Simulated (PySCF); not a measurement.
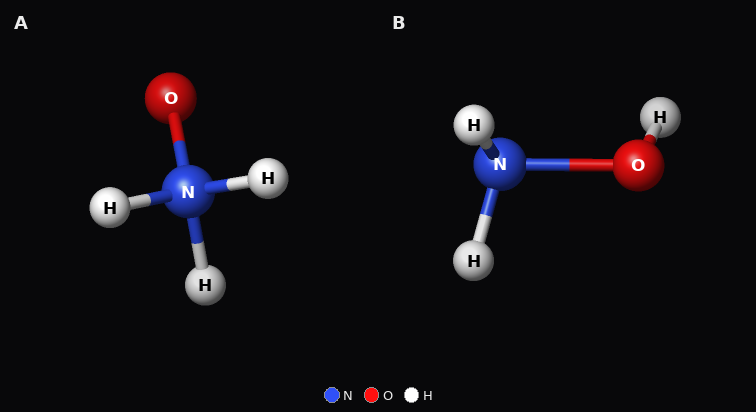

2 stationary structures of one formula. Geometries: PBE0-D3(BJ)/def2-SVP. Electronic energies: PBE0-D3(BJ)/def2-SVP (PySCF 2.14.0), without zero-point energy. No frequency run is at hand to confirm each as a minimum.

> Are they conformers, stereoisomers or constitutional isomers?

They are constitutional isomers of H3NO: A `[NH3+][O-]`, B `NO`.

> Which is lowest in energy, and by how much?

B is lowest (Cs); A lies 116.4 kJ/mol above it (C3v).

Cost: of two timed runs behind this (PBE0-D3(BJ)/def2-SVP geometry optimisation; inputs of 5 atoms), the shorter needed 2.4 s of wall time and the longer 3 s, on one thread (processor not recorded).
